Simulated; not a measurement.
## Geometry relaxation of SnSi46C48 (part 1 of 2)

The run: geometry relaxation of SnSi46C48 (defect cell, 95 atoms in the cell). Method and program: DFT, PBEsol, PAW, plane waves.

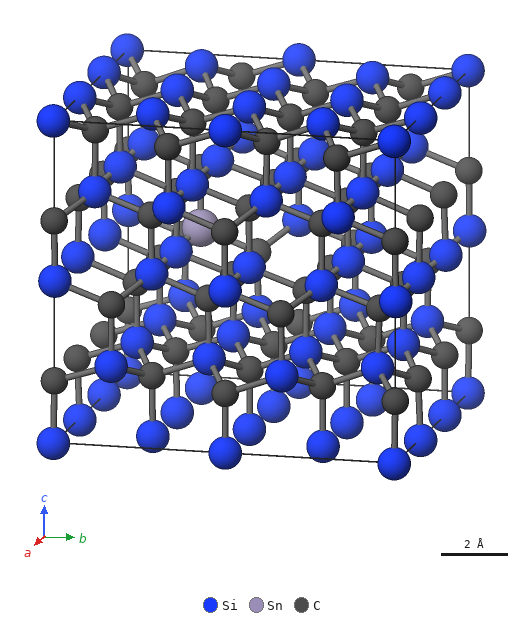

*The structure as given in the input (ball-and-stick view of the cell of the calculation, seen slightly off an axis). An atom can appear more than once, as a periodic image.*

## The input
```yaml
crystal:
  lattice:
    - [9.234204, 0.000000, 0.000000]
    - [0.000000, 10.662740, 0.000000]
    - [0.000000, 0.000000, 10.075947]
  atoms:
    - { symbol: Si, position: [0.999648, 0.001573, 0.501310] }
    - { symbol: Si, position: [0.334125, 0.004171, 0.499422] }
    - { symbol: Si, position: [0.001675, 0.501201, 0.502731] }
    - { symbol: Si, position: [0.663472, 0.995932, 0.501996] }
    - { symbol: Si, position: [0.500435, 0.248653, 0.498397] }
    - { symbol: Si, position: [0.166834, 0.750247, 0.502444] }
    - { symbol: Si, position: [0.833354, 0.249350, 0.502786] }
    - { symbol: Si, position: [0.663863, 0.498524, 0.501815] }
    - { symbol: Si, position: [0.499731, 0.754059, 0.499451] }
    - { symbol: Si, position: [0.834100, 0.747391, 0.499139] }
    - { symbol: Si, position: [0.003620, 0.167070, 0.248624] }
    - { symbol: Si, position: [0.335971, 0.165699, 0.246611] }
    - { symbol: Si, position: [0.166064, 0.417465, 0.251407] }
    - { symbol: Si, position: [0.999551, 0.666967, 0.249652] }
    - { symbol: Si, position: [0.666324, 0.170418, 0.249348] }
    - { symbol: Si, position: [0.500957, 0.416885, 0.248743] }
    - { symbol: Si, position: [0.333631, 0.664155, 0.250472] }
    - { symbol: Si, position: [0.164262, 0.913577, 0.251066] }
    - { symbol: Si, position: [0.833853, 0.417859, 0.250835] }
    - { symbol: Si, position: [0.663920, 0.665113, 0.249843] }
    - { symbol: Si, position: [0.497644, 0.915207, 0.252776] }
    - { symbol: Si, position: [0.828241, 0.910841, 0.252718] }
    - { symbol: Si, position: [0.165975, 0.082843, 0.749543] }
    - { symbol: Si, position: [0.997340, 0.335520, 0.749862] }
    - { symbol: Si, position: [0.495667, 0.083790, 0.750490] }
    - { symbol: Si, position: [0.334516, 0.334409, 0.749886] }
    - { symbol: Si, position: [0.163121, 0.582361, 0.749157] }
    - { symbol: Si, position: [0.000217, 0.832442, 0.751168] }
    - { symbol: Si, position: [0.832839, 0.082334, 0.747594] }
    - { symbol: Si, position: [0.666069, 0.332400, 0.747782] }
    - { symbol: Si, position: [0.500980, 0.583297, 0.750950] }
    - { symbol: Si, position: [0.334453, 0.833077, 0.752232] }
    - { symbol: Si, position: [0.833702, 0.585338, 0.750754] }
    - { symbol: Si, position: [0.666926, 0.832415, 0.754678] }
    - { symbol: Si, position: [0.001741, 0.997334, 0.998304] }
    - { symbol: Si, position: [0.329632, 0.000472, 0.001474] }
    - { symbol: Si, position: [0.164893, 0.250767, 0.001655] }
    - { symbol: Si, position: [0.998979, 0.500985, 0.999581] }
    - { symbol: Si, position: [0.670422, 0.003156, 0.998399] }
    - { symbol: Si, position: [0.501374, 0.252488, 0.000039] }
    - { symbol: Si, position: [0.334997, 0.499613, 0.998400] }
    - { symbol: Si, position: [0.165132, 0.752546, 0.997049] }
    - { symbol: Si, position: [0.831107, 0.252264, 0.998704] }
    - { symbol: Si, position: [0.666930, 0.500109, 0.000059] }
    - { symbol: Si, position: [0.499279, 0.749982, 0.000043] }
    - { symbol: Si, position: [0.831271, 0.751676, 0.999443] }
    - { symbol: Sn, position: [0.166754, 0.249089, 0.499710] }
    - { symbol: C, position: [0.997049, 0.999536, 0.191034] }
    - { symbol: C, position: [0.335076, 0.001075, 0.188676] }
    - { symbol: C, position: [0.165365, 0.252056, 0.186050] }
    - { symbol: C, position: [0.998155, 0.500762, 0.184043] }
    - { symbol: C, position: [0.666453, 0.994796, 0.187927] }
    - { symbol: C, position: [0.501558, 0.247962, 0.190875] }
    - { symbol: C, position: [0.333802, 0.499818, 0.189156] }
    - { symbol: C, position: [0.163190, 0.750022, 0.184343] }
    - { symbol: C, position: [0.837085, 0.250893, 0.188255] }
    - { symbol: C, position: [0.666347, 0.501492, 0.185363] }
    - { symbol: C, position: [0.499761, 0.749101, 0.189164] }
    - { symbol: C, position: [0.832688, 0.750215, 0.187153] }
    - { symbol: C, position: [0.000036, 0.999310, 0.687791] }
    - { symbol: C, position: [0.329256, 0.996805, 0.684647] }
    - { symbol: C, position: [0.168345, 0.248801, 0.686585] }
    - { symbol: C, position: [0.000918, 0.499510, 0.685867] }
    - { symbol: C, position: [0.668972, 0.001025, 0.687234] }
    - { symbol: C, position: [0.502352, 0.252592, 0.685903] }
    - { symbol: C, position: [0.334087, 0.498804, 0.691637] }
    - { symbol: C, position: [0.163079, 0.747796, 0.690264] }
    - { symbol: C, position: [0.835794, 0.248314, 0.685818] }
    - { symbol: C, position: [0.664620, 0.498196, 0.686008] }
    - { symbol: C, position: [0.500891, 0.751286, 0.687628] }
    - { symbol: C, position: [0.837441, 0.750195, 0.692016] }
    - { symbol: C, position: [0.000900, 0.167667, 0.438612] }
    - { symbol: C, position: [0.335410, 0.165540, 0.436506] }
    - { symbol: C, position: [0.166500, 0.415547, 0.435207] }
    - { symbol: C, position: [0.996091, 0.663349, 0.440743] }
    - { symbol: C, position: [0.669005, 0.168712, 0.435221] }
    - { symbol: C, position: [0.500081, 0.417561, 0.438033] }
    - { symbol: C, position: [0.335625, 0.666300, 0.437088] }
    - { symbol: C, position: [0.162679, 0.915949, 0.436521] }
    - { symbol: C, position: [0.835316, 0.415584, 0.438158] }
    - { symbol: C, position: [0.665878, 0.666126, 0.441766] }
    - { symbol: C, position: [0.502923, 0.916661, 0.438715] }
    - { symbol: C, position: [0.833818, 0.918033, 0.438605] }
    - { symbol: C, position: [0.167077, 0.083473, 0.933360] }
    - { symbol: C, position: [0.999504, 0.332868, 0.939045] }
    - { symbol: C, position: [0.497840, 0.082450, 0.937107] }
    - { symbol: C, position: [0.331417, 0.329087, 0.936733] }
    - { symbol: C, position: [0.167590, 0.585681, 0.939873] }
    - { symbol: C, position: [0.998790, 0.828514, 0.935309] }
    - { symbol: C, position: [0.834099, 0.084130, 0.939800] }
    - { symbol: C, position: [0.664688, 0.333777, 0.941487] }
    - { symbol: C, position: [0.498901, 0.583909, 0.936661] }
    - { symbol: C, position: [0.331189, 0.833213, 0.938858] }
    - { symbol: C, position: [0.828711, 0.586068, 0.934023] }
    - { symbol: C, position: [0.664468, 0.834811, 0.941465] }
  symmetry: { detect: false }
kpoints:
  mp_grid: { grid: [1, 1, 1], shift: [0.25, 0.25, 0.25] }
hamiltonian:
  xc: pbesol
scf:
  occupations: { method: fermi_dirac, width: 0.01 }
relax:
  f_tol: 0.03
  max_steps: 80
  escape_saddle: false
  adjacent_minimum: "off"
output:
  forces: true
  eigenvalues: true
  populations: true
  write_density: true
  write_potential: true
  elf: true
  volumetric_format: npy
```

Machine: 1 × NVIDIA H100 80GB HBM3, 4 threads of AMD EPYC, 65 GiB of memory available, shared host.

Run as:
```bash
dft run in.yaml --threads 4 --pin off --max-ram 61750MiB --runs-dir r --events-out ev --progress --plain --backend cuda --devices 0, --max-vram 37GiB
```

## Log
```
Pseudopotentials: kind: paw
Functional definition: PBEsol
  exchange = pbesol_x
  correlation = pbesol_c
Crystal: 95 atoms, lattice volume = 992.097 Å³
Basis set: ecut = 420 eV, 19405 PW (Γ), exchange–correlation on 128×144×144 points (8 copies of the dense FFT grid, shifted against one another)
Bands: 290, of which v1, the nominal top of the filled ones, is band 195 counted from 1 (194 counted from 0)
Symmetry: 1 space group operations
k-points: 1
Non-local potential: Si, projectors of the file, l = 0: 2, l = 1: 2, l = 2: 2
Non-local potential: Sn, projectors of the file, l = 0: 2, l = 1: 2, l = 2: 2, l = 3: 2
Non-local potential: C, projectors of the file, l = 0: 2, l = 1: 2, l = 2: 1
PAW form: soft (Blöchl's): semilocal exchange-correlation on the pseudo side does not see the compensation charge
PAW frozen core: Si, regenerated for the run's functional, and the local potential with it (the file was generated under x = pbe(κ = 0.804, μ = 0.2195149727645171), c = pbe(β = 0.06672455060314922))
PAW frozen core: Sn, regenerated for the run's functional, and the local potential with it (the file was generated under x = pbe(κ = 0.804, μ = 0.2195149727645171), c = pbe(β = 0.06672455060314922))
PAW frozen core: C, regenerated for the run's functional, and the local potential with it (the file was generated under x = pbe(κ = 0.804, μ = 0.2195149727645171), c = pbe(β = 0.06672455060314922))
PAW one-centre angular grid: Si, 110 points (default); XC on 64 Gauss nodes
PAW one-centre angular grid: Sn, 590 points (default); XC on 64 Gauss nodes
PAW one-centre angular grid: C, 110 points (default); XC on 64 Gauss nodes
Initial density: superposition of atomic densities (neutral atoms: chi_scale 0, normalization atom), corrected by the library's trained network
Initial wavefunctions: pseudopotential atomic-orbital guess
Functional: x = pbesol(κ = 0.804, μ = 0.12345679012345678), c = pbesol(β = 0.046)
SCF iter   1: F=—  HF=-46390.137427 eV  |F-HF|=—  |Δ(HF+E_count)|=         —  Δρ=1.22e-2  dr2=3.65e0  ethr=1.77e-3  ⟨swp⟩=6.0  Hψ=1330  notcnv=0  defer=78
preconditioner: auto → Resta (q_TF=auto, 2.335 Å⁻¹)  ε∞=4.7  [insulator: Δε(μ)=0.107 eV  Ē_g=12.067 eV  σ=0.010 eV  W_gap=0.99  n_scr=218 (ndim 8)  ℏωp=23.3 eV  f_vac=0.000  D(μ)=1.90/eV (n_scr^D=0)  ε∞_Penn≈4.7]
SCF iter   2: F=—  HF=-46389.577870 eV  |F-HF|=—  |Δ(HF+E_count)|=   5.60e-1  Δρ=1.03e-2  dr2=2.29e0  ethr=9.35e-4  ⟨swp⟩=2.0  Hψ=337  notcnv=0  defer=87
SCF iter   3: F=—  HF=-46389.481637 eV  |F-HF|=—  |Δ(HF+E_count)|=   9.62e-2  Δρ=7.66e-3  dr2=1.15e0  ethr=5.88e-4  ⟨swp⟩=2.0  Hψ=206  notcnv=0  defer=87
SCF iter   4: F=—  HF=-46389.428153 eV  |F-HF|=—  |Δ(HF+E_count)|=   5.35e-2  Δρ=3.30e-3  dr2=1.54e-1  ethr=2.95e-4  ⟨swp⟩=1.0  Hψ=334  notcnv=0  defer=87
SCF iter   5: F=—  HF=-46389.417227 eV  |F-HF|=—  |Δ(HF+E_count)|=   1.09e-2  Δρ=1.89e-3  dr2=7.52e-2  ethr=3.95e-5  ⟨swp⟩=3.0  Hψ=213  notcnv=0  defer=87
SCF iter   6: F=—  HF=-46389.414345 eV  |F-HF|=—  |Δ(HF+E_count)|=   2.88e-3  Δρ=1.98e-3  dr2=7.72e-2  ethr=1.93e-5  ⟨swp⟩=2.0  Hψ=215  notcnv=0  defer=87
SCF iter   7: F=—  HF=-46389.411671 eV  |F-HF|=—  |Δ(HF+E_count)|=   2.67e-3  Δρ=2.78e-4  dr2=1.67e-3  ethr=1.93e-5  ⟨swp⟩=1.0  Hψ=203  notcnv=0  defer=87
SCF iter   8: F=—  HF=-46389.416795 eV  |F-HF|=—  |Δ(HF+E_count)|=   5.12e-3  Δρ=4.60e-4  dr2=5.25e-3  ethr=4.28e-7  ⟨swp⟩=2.0  Hψ=218  notcnv=0  defer=87
SCF iter   9: F=—  HF=-46389.416790 eV  |F-HF|=—  |Δ(HF+E_count)|=   4.62e-6  Δρ=4.41e-4  dr2=4.64e-3  ethr=4.28e-7  ⟨swp⟩=1.0  Hψ=203  notcnv=0  defer=87
SCF iter  10: F=—  HF=-46389.416725 eV  |F-HF|=—  |Δ(HF+E_count)|=   6.52e-5  Δρ=1.42e-4  dr2=5.38e-4  ethr=4.28e-7  ⟨swp⟩=1.0  Hψ=203  notcnv=0  defer=87
SCF iter  11: F=—  HF=-46389.416715 eV  |F-HF|=—  |Δ(HF+E_count)|=   1.04e-5  Δρ=4.76e-5  dr2=3.96e-5  ethr=1.38e-7  ⟨swp⟩=1.0  Hψ=203  notcnv=0  defer=87
SCF iter  12: F=-46389.416710 eV  HF=-46389.416713 eV  |F-HF|=3.00e-6  |Δ(HF+E_count)|=   1.58e-6  Δρ=1.15e-5  dr2=3.39e-6  ethr=5.77e-9  ⟨swp⟩=22.0  Hψ=3451  notcnv=0
SCF 1 converged in 12 iterations: F = -46389.416710 eV  dr2 = 3.39e-6
  greatest PAW one-centre occupation: 0.993 electrons in one spin orbital (limit 2), on the Sn atom at site 46 (counted from 0), in its partial waves of l = 2
relax step   1: F+E_penalty+E_count = -46389.41671006 eV  Δ(F+E_penalty+E_count) = +0.000e0 eV  max|allowed force component| = 6.771e0 eV/Å  Δτ_max = 0.0000 Å  (12 SCF iters, dr2 threshold 2.25e-5 eV, accepted)
Initial density: handed on by an earlier stage of this run
Initial wavefunctions: those handed on with the density
iter 1 solved again at ethr=5.69e-4 eV; its pass at ethr=3.10e-3 eV (dr2=2.22e0 eV) is discarded
SCF iter   1: F=—  HF=-46393.504030 eV  |F-HF|=—  |Δ(HF+E_count)|=         —  Δρ=1.28e-2  dr2=2.22e0  ethr=5.69e-4  ⟨swp⟩=1.0  Hψ=1036  notcnv=0  defer=87
preconditioner: auto → Resta (q_TF=auto, 2.335 Å⁻¹)  ε∞=4.7  [insulator: Δε(μ)=0.072 eV  Ē_g=12.125 eV  σ=0.010 eV  W_gap=0.95  n_scr=218 (ndim 8)  ℏωp=23.3 eV  f_vac=0.000  D(μ)=10.44/eV (n_scr^D=44)  ε∞_Penn≈4.7]
SCF iter   2: F=—  HF=-46393.077313 eV  |F-HF|=—  |Δ(HF+E_count)|=   4.27e-1  Δρ=6.12e-3  dr2=4.06e-1  ethr=5.68e-4  ⟨swp⟩=3.0  Hψ=350  notcnv=0  defer=87
SCF iter   3: F=—  HF=-46392.992452 eV  |F-HF|=—  |Δ(HF+E_count)|=   8.49e-2  Δρ=6.96e-3  dr2=1.07e0  ethr=1.04e-4  ⟨swp⟩=2.0  Hψ=354  notcnv=0  defer=87  recentre
SCF iter   4: F=—  HF=-46392.968470 eV  |F-HF|=—  |Δ(HF+E_count)|=   2.40e-2  Δρ=9.89e-4  dr2=1.12e-2  ethr=1.04e-4  ⟨swp⟩=1.0  Hψ=203  notcnv=0  defer=87
SCF iter   5: F=—  HF=-46392.972962 eV  |F-HF|=—  |Δ(HF+E_count)|=   4.49e-3  Δρ=7.79e-4  dr2=1.44e-2  ethr=2.88e-6  ⟨swp⟩=2.0  Hψ=293  notcnv=0  defer=87
relax step   2: F+E_penalty+E_count = -46392.97251661 eV  Δ(F+E_penalty+E_count) = -3.556e0 eV  max|allowed force component| = 1.294e0 eV/Å  Δτ_max = 0.1874 Å  (9 SCF iters, dr2 threshold 1.00e-4 eV, accepted)
preconditioner: auto → Resta (q_TF=auto, 2.335 Å⁻¹)  ε∞=4.7  [insulator: Δε(μ)=0.160 eV  Ē_g=12.148 eV  σ=0.010 eV  W_gap=1.00  n_scr=218 (ndim 8)  ℏωp=23.3 eV  f_vac=0.000  D(μ)=0.14/eV (n_scr^D=0)  ε∞_Penn≈4.7]
relax step   3: F+E_penalty+E_count = -46393.59044183 eV  Δ(F+E_penalty+E_count) = -6.179e-1 eV  max|allowed force component| = 2.679e-1 eV/Å  Δτ_max = 0.1087 Å  (7 SCF iters, dr2 threshold 1.00e-4 eV, accepted)
preconditioner: auto → Resta (q_TF=auto, 2.335 Å⁻¹)  ε∞=4.7  [insulator: Δε(μ)=0.150 eV  Ē_g=12.135 eV  σ=0.010 eV  W_gap=1.00  n_scr=218 (ndim 8)  ℏωp=23.3 eV  f_vac=0.000  D(μ)=0.22/eV (n_scr^D=0)  ε∞_Penn≈4.7]
SCF 4 converged in 8 iterations: F = -46393.597992 eV  dr2 = 2.49e-7
  greatest PAW one-centre occupation: 0.992 electrons in one spin orbital (limit 2), on the Sn atom at site 46 (counted from 0), in its partial waves of l = 2
relax step   4: F+E_penalty+E_count = -46393.59799198 eV  Δ(F+E_penalty+E_count) = -7.550e-3 eV  max|allowed force component| = 2.605e-1 eV/Å  Δτ_max = 0.0718 Å  (8 SCF iters, dr2 threshold 4.49e-6 eV, accepted)
SCF iter   1: F=—  HF=-46393.621364 eV  |F-HF|=—  |Δ(HF+E_count)|=         —  Δρ=2.18e-3  dr2=6.24e-2  ethr=1.05e-4  ⟨swp⟩=3.0  Hψ=670  notcnv=0  defer=87
preconditioner: auto → Resta (q_TF=auto, 2.335 Å⁻¹)  ε∞=4.7  [insulator: Δε(μ)=0.149 eV  Ē_g=12.134 eV  σ=0.010 eV  W_gap=1.00  n_scr=218 (ndim 8)  ℏωp=23.3 eV  f_vac=0.000  D(μ)=0.23/eV (n_scr^D=0)  ε∞_Penn≈4.7]
SCF iter   2: F=—  HF=-46393.612936 eV  |F-HF|=—  |Δ(HF+E_count)|=   8.43e-3  Δρ=9.87e-4  dr2=8.18e-3  ethr=1.60e-5  ⟨swp⟩=2.0  Hψ=335  notcnv=0  defer=87
SCF iter   3: F=—  HF=-46393.609680 eV  |F-HF|=—  |Δ(HF+E_count)|=   3.26e-3  Δρ=5.35e-4  dr2=6.58e-3  ethr=2.10e-6  ⟨swp⟩=2.0  Hψ=348  notcnv=0  defer=87
SCF iter   4: F=—  HF=-46393.608264 eV  |F-HF|=—  |Δ(HF+E_count)|=   1.42e-3  Δρ=1.36e-4  dr2=2.84e-4  ethr=1.69e-6  ⟨swp⟩=1.0  Hψ=203  notcnv=0  defer=87
SCF iter   5: F=—  HF=-46393.612222 eV  |F-HF|=—  |Δ(HF+E_count)|=   3.96e-3  Δρ=8.38e-5  dr2=1.98e-4  ethr=7.27e-8  ⟨swp⟩=2.0  Hψ=204  notcnv=0  defer=87
SCF iter   6: F=—  HF=-46393.612215 eV  |F-HF|=—  |Δ(HF+E_count)|=   7.87e-6  Δρ=2.84e-5  dr2=2.15e-5  ethr=5.07e-8  ⟨swp⟩=1.0  Hψ=203  notcnv=0  defer=87
SCF iter   7: F=-46393.612212 eV  HF=-46393.612213 eV  |F-HF|=1.41e-6  |Δ(HF+E_count)|=   1.12e-6  Δρ=8.10e-6  dr2=1.60e-6  ethr=1.09e-9  ⟨swp⟩=20.0  Hψ=3501  notcnv=0
SCF 5 converged in 7 iterations: F = -46393.612212 eV  dr2 = 1.60e-6
relax step   5: F+E_penalty+E_count = -46393.61221206 eV  Δ(F+E_penalty+E_count) = -1.422e-2 eV  max|allowed force component| = 8.213e-2 eV/Å  Δτ_max = 0.0399 Å  (7 SCF iters, dr2 threshold 4.24e-6 eV, accepted)
SCF iter   1: F=—  HF=-46393.614594 eV  |F-HF|=—  |Δ(HF+E_count)|=         —  Δρ=6.53e-4  dr2=4.60e-3  ethr=1.58e-5  ⟨swp⟩=3.0  Hψ=500  notcnv=0  defer=87
preconditioner: auto → Resta (q_TF=auto, 2.335 Å⁻¹)  ε∞=4.7  [insulator: Δε(μ)=0.149 eV  Ē_g=12.133 eV  σ=0.010 eV  W_gap=1.00  n_scr=218 (ndim 8)  ℏωp=23.3 eV  f_vac=0.000  D(μ)=0.23/eV (n_scr^D=0)  ε∞_Penn≈4.7]
SCF iter   2: F=—  HF=-46393.613788 eV  |F-HF|=—  |Δ(HF+E_count)|=   8.06e-4  Δρ=3.10e-4  dr2=7.99e-4  ethr=1.18e-6  ⟨swp⟩=2.0  Hψ=335  notcnv=0  defer=87
SCF iter   3: F=—  HF=-46393.612469 eV  |F-HF|=—  |Δ(HF+E_count)|=   1.32e-3  Δρ=1.67e-4  dr2=6.46e-4  ethr=2.05e-7  ⟨swp⟩=2.0  Hψ=347  notcnv=0  defer=87
SCF iter   4: F=—  HF=-46393.611302 eV  |F-HF|=—  |Δ(HF+E_count)|=   1.17e-3  Δρ=3.75e-5  dr2=2.35e-5  ethr=1.66e-7  ⟨swp⟩=1.0  Hψ=203  notcnv=0  defer=87
SCF iter   5: F=—  HF=-46393.615137 eV  |F-HF|=—  |Δ(HF+E_count)|=   3.84e-3  Δρ=1.64e-5  dr2=7.63e-6  ethr=6.03e-9  ⟨swp⟩=3.0  Hψ=393  notcnv=0  defer=87
SCF iter   6: F=—  HF=-46393.615137 eV  |F-HF|=—  |Δ(HF+E_count)|=   2.84e-7  Δρ=5.71e-6  dr2=9.01e-7  ethr=1.96e-9  ⟨swp⟩=1.0  Hψ=203  notcnv=0  defer=87
SCF iter   7: F=-46393.615137 eV  HF=-46393.615137 eV  |F-HF|=5.85e-8  |Δ(HF+E_count)|=   3.88e-8  Δρ=1.64e-6  dr2=6.64e-8  ethr=2.56e-11  ⟨swp⟩=14.0  Hψ=2206  notcnv=0
SCF 6 converged in 7 iterations: F = -46393.615137 eV  dr2 = 6.64e-8
relax step   6: F+E_penalty+E_count = -46393.61513711 eV  Δ(F+E_penalty+E_count) = -2.925e-3 eV  max|allowed force component| = 1.692e-2 eV/Å  Δτ_max = 0.0117 Å  (7 SCF iters, accepted)
```

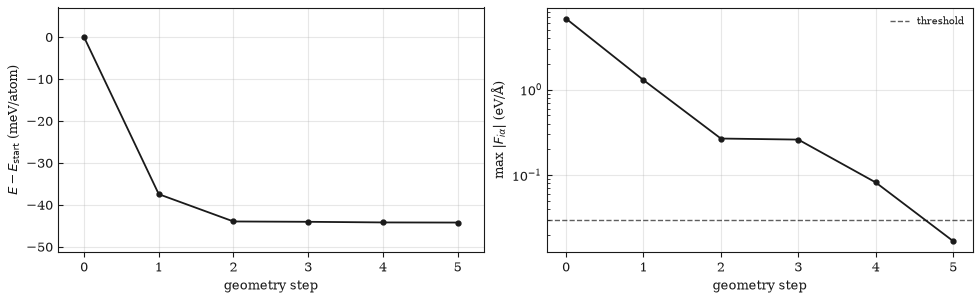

*Progress of the relaxation, step by step (the first geometry is step 0 here and step 1 in the log).*

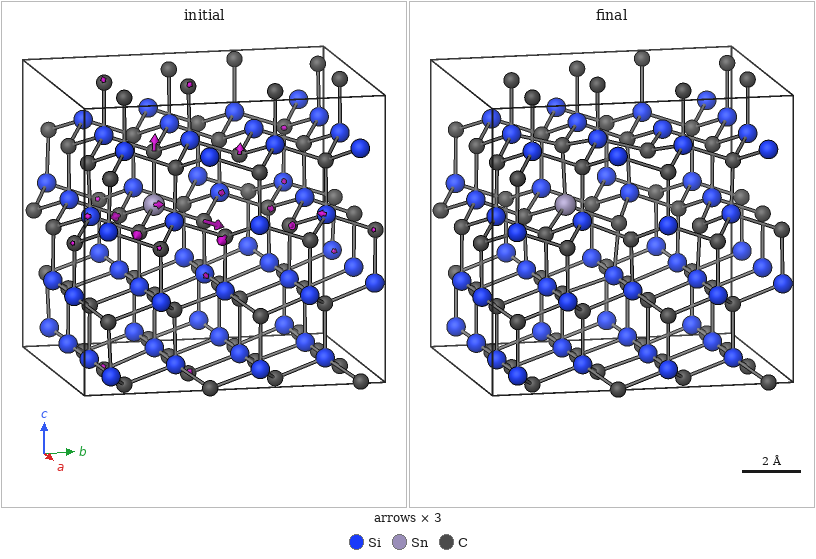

*Before (left) and after (right) the relaxation, at one scale (ball-and-stick view of the cell of the calculation (origin shifted), seen slightly off an axis). The pink arrows give the displacements, magnified 3 times.*

After 5 geometry steps the energy has fallen by 44.2 meV per atom. Largest force component: 6.8 eV/Å at the start, 0.017 eV/Å at the end. The largest move is that of C74, 0.29 Å. By element the largest moves are C 0.29 Å, Sn 0.13 Å, Si 0.12 Å. The lattice vectors keep their values. Among the contacts that change: Sn47–C72 1.865 → 2.126 Å, Sn47–C62 1.883 → 2.089 Å, Sn47–C74 1.890 → 2.075 Å, Sn47–C73 1.904 → 2.088 Å. Among the angles that change: Si3–C74–Si13 110.5° → 119.1°, C54–Si16–C77 108.3° → 116.7°, Si26–C62–Sn47 110.0° → 101.9°. (Atoms are counted from 1 in the order of the input.)

```
SCF converged after 7 iterations
Free energy (F): -46393.615137 eV
Harris-Foulkes:  -46393.615137 eV  (|F-HF|=5.85e-8)
Internal energy: -46393.614941 eV  (E = F + TS)
E sigma→0 (E₀):  -46393.615039 eV
Entropy (-TS):   -0.000196 eV (-0.002 meV/atom)
Fermi energy:    9.851745 eV
--- Per-component energies (eV) ---
  E_band       = 1213.526609
  E_kinetic    = 6596.804763
  E_local      = -6344.303758  (includes V_loc(G=0)·N_el)
  E_nonlocal   = 2424.160848
  E_hartree    = 2289.366847
  E_xc         = -5288.615126
  E_vxc        = -5238.370565  (∫ρ·V_xc dr)
  E_paw        = -31600.358092  (= ΣΔE_a)
  E_vpaw       = -803.497635  (= ΣTr[D̂ρ^β])
  E_aug_tail   = 0.000620  (compensation charges beyond the density's cutoff)
  E_ewald      = -14473.420498
  E_core_change = 2.749454  (= ΣΔE_core)
  E_smearing   = -0.000196  (= −TS)
  E_closure    = 0.000000  (closes the sum)
  Σ components = -46393.615137   (vs F -46393.615137, Δ=0.00e0)
```

The PBEsol relaxation behind this (95 atoms in its input) took 37 s of wall time on one NVIDIA H100 GPU, with 4 threads of AMD EPYC 7R13. The machine was shared with other jobs. The program was a development build.
